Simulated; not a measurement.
## Run report: SiNH4Cl, molecular dynamics (part 2 of 2)

SiNH4Cl; RKS r2SCANh-D4/def2-SVP. One setting was made poor on purpose. It belongs to a series of runs on one base structure; here: dynamics from the start.

Geometry of the input (Å):
```
Si -0.0103  0.0235  0.0616
N  0.0553  0.1417  1.7677
H  -0.7991  0.2396  2.3040
H  0.7444  -0.3896  2.2873
H  1.3702  0.1412  -0.4643
H  -0.9167  1.0813  -0.4444
Cl -0.7579  -1.7845  -0.6736
```

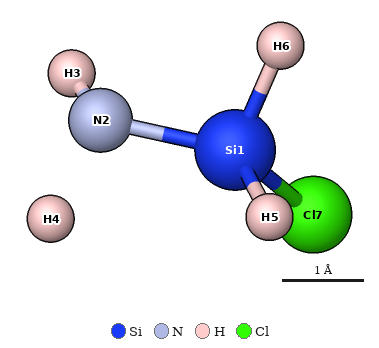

**Figure 1.** The geometry at step 26 of the log (ball-and-stick view, seen at a tilt; atoms are numbered from 1 in the order of the input).

### Trajectory as extended XYZ, continued
```
7
Properties=species:S:1:pos:R:3:forces:R:3 step=12 time_fs=30.0 energy=-21947.19111 temperature=143.9
Si   -0.0077   -0.0101    0.0903   -1.0588   1.3099  -0.7720
N     0.0354    0.1735    1.7732    1.3381  -0.6211   0.3074
H    -0.6314    0.4875    2.4559   -0.4702   0.1008  -0.1972
H     0.8478   -0.2249    2.2358   -0.1422  -0.0011   0.1757
H     1.2497    0.2694   -0.6133    0.6517  -0.4338   0.2940
H    -0.8155    1.1510   -0.4012   -0.3870  -0.3997  -0.0015
Cl   -0.7593   -1.7877   -0.6984    0.0685   0.0449   0.1935
7
Properties=species:S:1:pos:R:3:forces:R:3 step=13 time_fs=32.5 energy=-21947.25606 temperature=293.9
Si   -0.0077   -0.0024    0.0881   -0.7708   1.0919  -0.6795
N     0.0459    0.1714    1.7818   -1.3405   0.6841  -0.4667
H    -0.6668    0.5048    2.4428    0.3531  -0.2871  -0.7798
H     0.8119   -0.2191    2.2382    1.5546  -0.8425   1.2382
H     1.3053    0.2334   -0.5758    0.1151  -0.3493   0.3718
H    -0.8776    1.1234   -0.4096   -0.0428  -0.4508   0.0785
Cl   -0.7612   -1.7919   -0.7006    0.1314   0.1538   0.2374
7
Properties=species:S:1:pos:R:3:forces:R:3 step=14 time_fs=35.0 energy=-21947.31450 temperature=407.0
Si   -0.0094    0.0077    0.0846   -0.1693   0.4202  -0.3435
N     0.0507    0.1722    1.7885    2.4427  -1.2049   0.2596
H    -0.6811    0.5049    2.3831   -0.4243   0.0603   0.2786
H     0.8690   -0.2638    2.3146   -1.7564   0.8731  -0.8372
H     1.3678    0.1764   -0.5161   -0.4053  -0.1817   0.3315
H    -0.9422    1.0689   -0.4133    0.1325  -0.1995   0.0540
Cl   -0.7629   -1.7957   -0.7025    0.1802   0.2324   0.2570
7
Properties=species:S:1:pos:R:3:forces:R:3 step=15 time_fs=37.5 energy=-21947.37452 temperature=441.3
Si   -0.0115    0.0188    0.0802    0.2476  -0.4541   0.2521
N     0.0659    0.1678    1.7963    0.2488  -0.1019  -0.4527
H    -0.7208    0.5086    2.3400    0.1999  -0.2229   0.0356
H     0.8211   -0.2563    2.3410   -0.5180   0.2322  -0.1463
H     1.4060    0.1086   -0.4365   -0.5322   0.0512   0.0728
H    -0.9989    1.0024   -0.4138    0.1458   0.2066  -0.0255
Cl   -0.7642   -1.7992   -0.7039    0.2081   0.2888   0.2640
7
Properties=species:S:1:pos:R:3:forces:R:3 step=16 time_fs=40.0 energy=-21947.20287 temperature=322.8
Si   -0.0130    0.0288    0.0764    0.2553  -1.1806   0.8628
N     0.0823    0.1630    1.8021   -3.3502   1.9078  -2.6941
H    -0.7486    0.4990    2.2991    0.5412  -0.3416  -0.0574
H     0.7421   -0.2348    2.3586    2.3806  -1.4748   1.9910
H     1.4125    0.0438   -0.3525   -0.2269   0.2655  -0.3161
H    -1.0470    0.9482   -0.4158    0.1811   0.4921  -0.0503
Cl   -0.7653   -1.8022   -0.7049    0.2189   0.3317   0.2642
7
Properties=species:S:1:pos:R:3:forces:R:3 step=17 time_fs=42.5 energy=-21947.01265 temperature=165.3
Si   -0.0140    0.0363    0.0745   -0.0294  -1.5742   0.9921
N     0.0842    0.1664    1.7963    2.1747  -1.1860   0.9326
H    -0.7440    0.4689    2.2546   -0.7293   0.1444   0.8124
H     0.8055   -0.3016    2.4954   -2.1784   1.3470  -2.3503
H     1.4053   -0.0051   -0.2873    0.1910   0.3941  -0.6411
H    -1.0842    0.9234   -0.4209    0.3577   0.5158   0.0111
Cl   -0.7659   -1.8047   -0.7054    0.2137   0.3588   0.2432
7
Properties=species:S:1:pos:R:3:forces:R:3 step=18 time_fs=45.0 energy=-21947.10565 temperature=194.2
Si   -0.0150    0.0404    0.0747   -0.1235  -1.6160   0.9166
N     0.0955    0.1647    1.7946   -0.7332   0.1034   0.9788
H    -0.7830    0.4474    2.2588    0.7128  -0.2992  -0.0986
H     0.7386   -0.2879    2.4916   -0.8333   0.5670  -1.4273
H     1.4096   -0.0305   -0.2605    0.2050   0.4513  -0.7264
H    -1.1000    0.9295   -0.4252    0.5692   0.3780   0.1052
Cl   -0.7662   -1.8065   -0.7055    0.2029   0.4154   0.2517
7
Properties=species:S:1:pos:R:3:forces:R:3 step=19 time_fs=47.5 energy=-21946.73322 temperature=245.2
Si   -0.0163    0.0411    0.0769    0.2764  -1.5200   0.7505
N     0.1036    0.1634    1.7970   -6.3997   4.2386  -5.4995
H    -0.7794    0.4081    2.2570    0.3277  -0.0358  -0.1472
H     0.6219   -0.2402    2.4024    5.2230  -3.8957   5.0494
H     1.4262   -0.0289   -0.2772   -0.1981   0.4573  -0.5773
H    -1.0818    0.9582   -0.4233    0.5794   0.2616   0.1319
Cl   -0.7661   -1.8076   -0.7052    0.1914   0.4940   0.2922
7
Properties=species:S:1:pos:R:3:forces:R:3 step=20 time_fs=50.0 energy=-21946.29690 temperature=683.0
Si   -0.0171    0.0385    0.0806    0.7683  -1.5279  -0.1246
N     0.0842    0.1804    1.7758    3.8238  -2.4493   3.1774
H    -0.7562    0.3665    2.2465   -1.4995   0.3412   1.0431
H     0.8176   -0.4256    2.6153   -3.0557   2.4937  -4.0847
H     1.4309    0.0000   -0.3283   -0.5072   0.3769  -0.3289
H    -1.0289    1.0026   -0.4135    0.3096   0.2430   0.0387
Cl   -0.7658   -1.8079   -0.7044    0.1608   0.5224   0.2790
7
Properties=species:S:1:pos:R:3:forces:R:3 step=21 time_fs=52.5 energy=-21946.30644 temperature=705.3
Si   -0.0161    0.0326    0.0842    0.6753  -1.1745  -0.6049
N     0.0812    0.1868    1.7683    1.2439  -2.1438   5.1481
H    -0.8227    0.3454    2.2983    1.4635  -0.2562  -0.7909
H     0.8305   -0.4618    2.5839   -3.1628   2.6751  -3.9042
H     1.4053    0.0516   -0.3993   -0.4052   0.2096  -0.1063
H    -0.9574    1.0616   -0.4014    0.0531   0.1400  -0.0322
Cl   -0.7651   -1.8073   -0.7031    0.1321   0.5497   0.2904
7
Properties=species:S:1:pos:R:3:forces:R:3 step=22 time_fs=55.0 energy=-21947.24692 temperature=1031.2
Si   -0.0138    0.0242    0.0864    0.0971  -0.2648  -0.4968
N     0.0836    0.1841    1.7829   -3.5872   2.2150  -1.5877
H    -0.8017    0.3089    2.3029    0.6328   0.0512  -0.5096
H     0.6541   -0.3379    2.3187    2.8272  -2.4070   2.2502
H     1.3553    0.1157   -0.4766    0.0044  -0.0032   0.0387
H    -0.8827    1.1289   -0.3912   -0.0891  -0.1536  -0.0344
Cl   -0.7642   -1.8058   -0.7013    0.1148   0.5624   0.3396
7
Properties=species:S:1:pos:R:3:forces:R:3 step=23 time_fs=57.5 energy=-21946.75627 temperature=1113.4
Si   -0.0112    0.0152    0.0875   -0.3971   0.6055  -0.6654
N     0.0706    0.1908    1.7907   -2.4448   4.3085  -5.8636
H    -0.7428    0.2755    2.2770   -2.9698   0.4167   1.7978
H     0.6467   -0.3580    2.1880    5.6321  -5.2200   4.2264
H     1.3057    0.1797   -0.5516    0.3338  -0.2131   0.1856
H    -0.8133    1.1872   -0.3830   -0.2524  -0.4192  -0.0341
Cl   -0.7631   -1.8033   -0.6989    0.0982   0.5216   0.3532
7
Properties=species:S:1:pos:R:3:forces:R:3 step=24 time_fs=60.0 energy=-21945.49338 temperature=1611.3
Si   -0.0094    0.0075    0.0872   -0.3122   0.7550  -1.1453
N     0.0470    0.2161    1.7732    2.2743  -3.4166   3.4481
H    -0.8616    0.2670    2.3586    2.1668  -0.4728  -1.1251
H     0.9764   -0.6905    2.3101   -4.0483   3.5637  -1.8078
H     1.2760    0.2309   -0.6156    0.3389  -0.3929   0.3914
H    -0.7590    1.2203   -0.3769   -0.4807  -0.4547  -0.0325
Cl   -0.7619   -1.7999   -0.6960    0.0611   0.4183   0.2712
7
Properties=species:S:1:pos:R:3:forces:R:3 step=25 time_fs=62.5 energy=-21944.60036 temperature=173.1
Si   -0.0084    0.0015    0.0845   -0.0302   0.8642  -1.1827
N     0.0332    0.2267    1.7706    2.4653  -3.2854   3.0055
H    -0.8507    0.2301    2.3729    1.7633  -0.4179  -0.9896
H     1.0638   -0.8096    2.3240   -3.7783   3.4058  -1.5920
H     1.2665    0.2587   -0.6562    0.1910  -0.5064   0.5829
H    -0.7334    1.2263   -0.3727   -0.6332  -0.3739  -0.0469
Cl   -0.7605   -1.7958   -0.6925    0.0221   0.3135   0.2228
7
Properties=species:S:1:pos:R:3:forces:R:3 step=26 time_fs=65.0 energy=-21945.52079 temperature=1746.1
Si   -0.0074   -0.0028    0.0792   -0.1199   1.2380  -0.7682
N     0.0300    0.2232    1.7810    7.8707  -3.8922  -0.9564
H    -0.7344    0.1683    2.3281   -3.5549  -0.4415   2.5509
H     0.9251   -0.7250    2.2427   -3.7364   3.7753  -1.4992
H     1.2685    0.2561   -0.6619    0.1734  -0.4991   0.6279
H    -0.7457    1.2099   -0.3713   -0.6182  -0.3285  -0.1431
Cl   -0.7592   -1.7912   -0.6887   -0.0147   0.1480   0.1882
7
Properties=species:S:1:pos:R:3:forces:R:3 step=27 time_fs=67.5 energy=-21945.95695 temperature=409.0
Si   -0.0066   -0.0043    0.0723   -0.7039   1.5454  -0.5328
N     0.0607    0.2028    1.7872  -10.1288   8.3419  -2.8901
H    -0.8307    0.0800    2.4358    2.1214   0.7267  -2.2933
H     0.5625   -0.4142    2.0715    8.8604  -9.9040   5.3011
H     1.2808    0.2237   -0.6300    0.3133  -0.3538   0.4690
H    -0.7950    1.1739   -0.3785   -0.4036  -0.3076  -0.1996
Cl   -0.7578   -1.7863   -0.6846   -0.0587  -0.0486   0.1458
7
Properties=species:S:1:pos:R:3:forces:R:3 step=28 time_fs=70.0 energy=-21946.60491 temperature=1102.9
Si   -0.0074   -0.0026    0.0642   -0.6109   0.9803  -0.1073
N     0.0479    0.2184    1.7810    1.6622  -4.7028   3.1296
H    -0.8001    0.0352    2.4064    1.1128   0.6608  -1.5472
H     0.7300   -0.6958    2.2173   -2.2177   3.5927  -1.6216
H     1.3119    0.1701   -0.5701    0.2973  -0.1237   0.2546
H    -0.8684    1.1194   -0.3976   -0.1398  -0.1670  -0.1550
Cl   -0.7565   -1.7815   -0.6802   -0.1038  -0.2403   0.0468
7
Properties=species:S:1:pos:R:3:forces:R:3 step=29 time_fs=72.5 energy=-21945.96442 temperature=561.2
Si   -0.0095    0.0013    0.0559   -0.2543   0.7045   0.3932
N     0.0422    0.2137    1.7883    8.5649  -3.4651  -1.7830
H    -0.7029    0.0299    2.2844   -5.8202  -0.8870   3.3700
H     0.7648   -0.7626    2.2662   -2.5489   4.0288  -1.9996
H     1.3608    0.1092   -0.4950    0.0060   0.0885   0.1022
H    -0.9503    1.0550   -0.4261    0.1872  -0.0518  -0.0692
Cl   -0.7554   -1.7771   -0.6758   -0.1346  -0.4178  -0.0137
7
Properties=species:S:1:pos:R:3:forces:R:3 step=30 time_fs=75.0 energy=-21946.76447 temperature=1619.0
Si   -0.0121    0.0067    0.0484   -0.1467   0.4531   0.5458
N     0.0733    0.1941    1.7879   -3.2744  -2.3851   2.4469
H    -0.9540   -0.0284    2.3640    3.6671   1.1187  -2.4161
H     0.6469   -0.5880    2.1954   -0.2815   1.0573  -0.4331
H     1.4101    0.0535   -0.4137   -0.3027   0.2547  -0.0525
H    -1.0209    0.9874   -0.4586    0.4836   0.1052   0.0053
Cl   -0.7546   -1.7734   -0.6713   -0.1454  -0.6039  -0.0964
7
Properties=species:S:1:pos:R:3:forces:R:3 step=31 time_fs=77.5 energy=-21942.97466 temperature=8978.1
Si   -0.0150    0.0130    0.0422    0.3304   0.1571   1.1846
N     0.0904    0.1643    1.7980  -25.4521  23.7917 -13.8876
H    -0.9856   -0.0198    2.2990    4.1474   0.9375  -1.9349
H     0.5122   -0.3503    2.0986   21.0331 -24.9164  14.9600
H     1.4412    0.0130   -0.3355   -0.4640   0.3709  -0.2759
H    -1.0626    0.9261   -0.4908    0.5520   0.3719   0.0766
Cl   -0.7540   -1.7707   -0.6670   -0.1469  -0.7126  -0.1228
7
Properties=species:S:1:pos:R:3:forces:R:3 step=32 time_fs=80.0 energy=-21940.12629 temperature=45062.8
Si   -0.0173    0.0197    0.0384    1.1329  -0.9873   0.5780
N    -0.0021    0.2368    1.7484    9.7389   2.0345  -4.2557
H    -0.7691    0.0448    2.1184   -9.4075  -2.6898   5.2401
H     1.6355   -1.6028    2.8966   -1.0802   1.0326  -0.7794
H     1.4446   -0.0053   -0.2740   -0.4092   0.4840  -0.5337
H    -1.0712    0.8871   -0.5185    0.2005   0.7759  -0.0842
Cl   -0.7536   -1.7693   -0.6630   -0.1753  -0.6499  -0.1652
7
Properties=species:S:1:pos:R:3:forces:R:3 step=33 time_fs=82.5 energy=-21938.90159 temperature=42348.8
Si   -0.0171    0.0243    0.0359   -0.0973  -0.9272  -0.6384
N    -0.0523    0.3178    1.6806   -4.3830  -0.9479   4.0638
H    -1.1152   -0.0514    2.2513    4.2381   1.3243  -2.3027
H     2.6894   -2.7883    3.6446   -0.0938   0.0974  -0.0720
H     1.4236    0.0055   -0.2445    0.1801   0.3959  -0.6128
H    -1.0679    0.8946   -0.5510    0.2918   0.6980  -0.2685
Cl   -0.7535   -1.7689   -0.6592   -0.1360  -0.6405  -0.1693
7
Properties=species:S:1:pos:R:3:forces:R:3 step=34 time_fs=85.0 energy=-21938.46060 temperature=40554.2
Si   -0.0171    0.0268    0.0321   -0.6344  -0.7548  -1.6309
N    -0.1208    0.3939    1.6310   -4.6231  -1.0915   5.0351
H    -1.2055   -0.0678    2.2459    4.4161   1.7634  -2.5611
H     3.7270   -3.9558    4.3807   -0.0117   0.0128  -0.0093
H     1.4134    0.0396   -0.2518    0.4053   0.3087  -0.5513
H    -1.0472    0.9436   -0.5992    0.5372   0.3152  -0.1177
Cl   -0.7537   -1.7697   -0.6558   -0.0893  -0.5538  -0.1647
7
Properties=species:S:1:pos:R:3:forces:R:3 step=35 time_fs=87.5 energy=-21939.63479 temperature=40178.2
Si   -0.0184    0.0276    0.0249   -0.1397  -0.0189  -1.5272
N    -0.2080    0.4641    1.6037   -1.3631  -0.1629   2.2635
H    -1.0321    0.0208    2.0884    0.9660   0.5390  -0.3148
H     4.7473   -5.1040    5.1044   -0.0061   0.0068  -0.0048
H     1.4275    0.0916   -0.2917   -0.0321   0.1565  -0.3385
H    -0.9950    1.0105   -0.6536    0.6285  -0.0641   0.0213
Cl   -0.7540   -1.7714   -0.6527   -0.0534  -0.4565  -0.0995
7
Properties=species:S:1:pos:R:3:forces:R:3 step=36 time_fs=90.0 energy=-21935.48203 temperature=47432.3
Si   -0.0200    0.0284    0.0145    0.2998   0.9718  -0.9328
N    -0.2991    0.5321    1.5866   26.9955  20.3967 -17.6566
H    -0.8052    0.1394    1.9156  -27.3390 -20.7107  18.5882
H     5.7455   -6.2273    5.8125   -0.0041   0.0046  -0.0032
H     1.4394    0.1517   -0.3508   -0.4400  -0.0378  -0.0266
H    -0.9067    1.0722   -0.7056    0.4885  -0.2922   0.0115
Cl   -0.7544   -1.7738   -0.6498   -0.0006  -0.3324   0.0194
7
Properties=species:S:1:pos:R:3:forces:R:3 step=37 time_fs=92.5 energy=-21933.28705 temperature=87303.6
Si   -0.0210    0.0313    0.0025    0.8675  -0.5483  -2.1639
N    -0.2731    0.6848    1.4950   -1.4769   0.4966   2.3365
H    -2.1977   -0.9673    2.8444    0.7777   0.4884  -0.4766
H     6.7163   -7.3197    6.5010   -0.0033   0.0033  -0.0022
H     1.4251    0.2079   -0.4099   -0.2674  -0.3980  -0.0810
H    -0.7919    1.1149   -0.7555    0.0820   0.0607   0.3564
Cl   -0.7548   -1.7767   -0.6470    0.0205  -0.1027   0.0308
7
Properties=species:S:1:pos:R:3:forces:R:3 step=38 time_fs=95.0 energy=-21933.00160 temperature=78601.2
Si   -0.0200    0.0329   -0.0136    1.1351  -0.3369  -1.3273
N    -0.2543    0.8342    1.4166   -0.7029   0.6843   0.8052
H    -3.4941   -2.0053    3.7116    0.0071   0.0006  -0.0026
H     7.6517   -8.3723    7.1645   -0.0034   0.0020  -0.0011
H     1.3955    0.2388   -0.4716   -0.0267  -0.5086  -0.0675
H    -0.6766    1.1597   -0.7826   -0.3921   0.2377   0.5188
Cl   -0.7552   -1.7796   -0.6442   -0.0171  -0.0791   0.0745
7
Properties=species:S:1:pos:R:3:forces:R:3 step=39 time_fs=97.5 energy=-21933.01921 temperature=70624.0
Si   -0.0168    0.0337   -0.0318    1.1006   0.2226  -0.1538
N    -0.2393    0.9793    1.3453   -0.6841  -0.0070  -0.3845
H    -4.7289   -2.9943    4.5376    0.0030  -0.0012   0.0005
H     8.5427   -9.3751    7.7966   -0.0028   0.0013  -0.0007
H     1.3658    0.2384   -0.5343    0.2562  -0.6163  -0.1717
H    -0.5895    1.2163   -0.7782   -0.5700   0.3921   0.5638
Cl   -0.7555   -1.7826   -0.6414   -0.1029   0.0084   0.1464
7
Properties=species:S:1:pos:R:3:forces:R:3 step=40 time_fs=100.0 energy=-21933.07587 temperature=62297.5
Si   -0.0114    0.0349   -0.0493    1.0919   1.1000   0.8609
N    -0.2280    1.1162    1.2765   -0.6031  -0.9339  -1.6923
H    -5.8931   -3.9269    5.3166    0.0024  -0.0009   0.0004
H     9.3828  -10.3207    8.3927   -0.0023   0.0010  -0.0005
H     1.3526    0.2023   -0.6034    0.2482  -0.6252  -0.1753
H    -0.5406    1.2924   -0.7413   -0.5345   0.3634   0.8097
Cl   -0.7560   -1.7854   -0.6386   -0.2025   0.0957   0.1971
```

### Results in brief

| quantity | value |
| --- | --- |
| outcome | finished |
| mean temperature over the second half | 25435 K |
| trajectory | 40 steps, 100 fs |
| ensemble | nvt_nose_hoover |
| temperature in the input | 500.0 K |
| time step | 2.5 fs |
| potential energy (last step) | −21933.0759 eV |
| mean-field energy (last step) | −21933.0525 eV |
| largest force (length of the vector) (last step) | 2.025 eV/Å |
| wall time | 87 s (CPU time 2.8 min) |
| peak memory | 0.17 GiB |

### Remarks

A deliberately poor setting: time step. So short a trajectory is not equilibrated. The mean temperature stays far from the 500 K of the thermostat over the second half: the run isn't equilibrated. The integration failed: the conserved energy drifts or the temperature runs away, so the later frames and the averages aren't results; the time step is too long for this system.

Hardware used: 2 threads of Intel Xeon Platinum 8259CL (Skylake/Cascade Lake). The host was shared, and the program was a development build.
